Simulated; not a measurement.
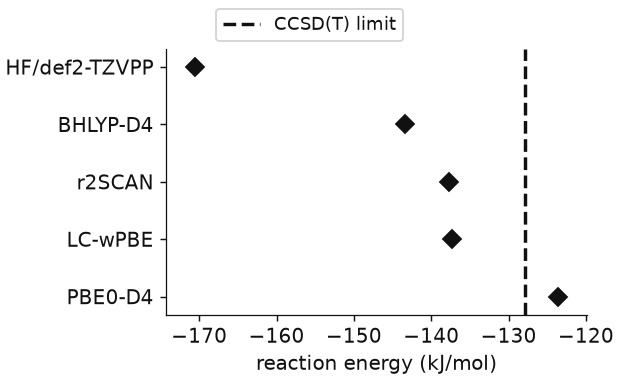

Electronic reaction energy of BSi₂H₇SO ([SiH3]O[SiH2]BS) + HF (F) → BH₂SF (FBS) + Si₂H₆O ([SiH3]O[SiH3]) (SMILES in brackets) at several levels (functionals in def2-TZVPP unless a basis is named), isolated molecules at PBE0-D4 triple-zeta geometries, minima by their frequencies, no zero-point or thermal terms. The line is frozen-core CCSD(T) at the basis limit (MP2 extrapolated from triple and quadruple zeta, plus CCSD(T) less MP2 in a smaller set). No dispersion term is added to r2SCAN and LC-wPBE. The limit lies 5.1 kJ/mol from CCSD(T)/def2-TZVPP, so the line itself is uncertain by a part of that.

Question: Which level comes closest to the line (CCSD(T) limit), and which misses most?

Answer: Closest PBE0-D4 (−123.6 kJ/mol), against −127.9 kJ/mol; farthest HF/def2-TZVPP (−170.5 kJ/mol).

Question: Give the values.

Answer:
```csv
level,kJ/mol,less CCSD(T) limit
HF/def2-TZVPP,−170.5,−42.6
BHLYP-D4,−143.4,−15.6
r2SCAN,−137.7,−9.8
LC-wPBE,−137.3,−9.4
PBE0-D4,−123.6,4.3
CCSD(T) limit,−127.9,0.0
```

Caveats: one conformer of each flexible molecule.
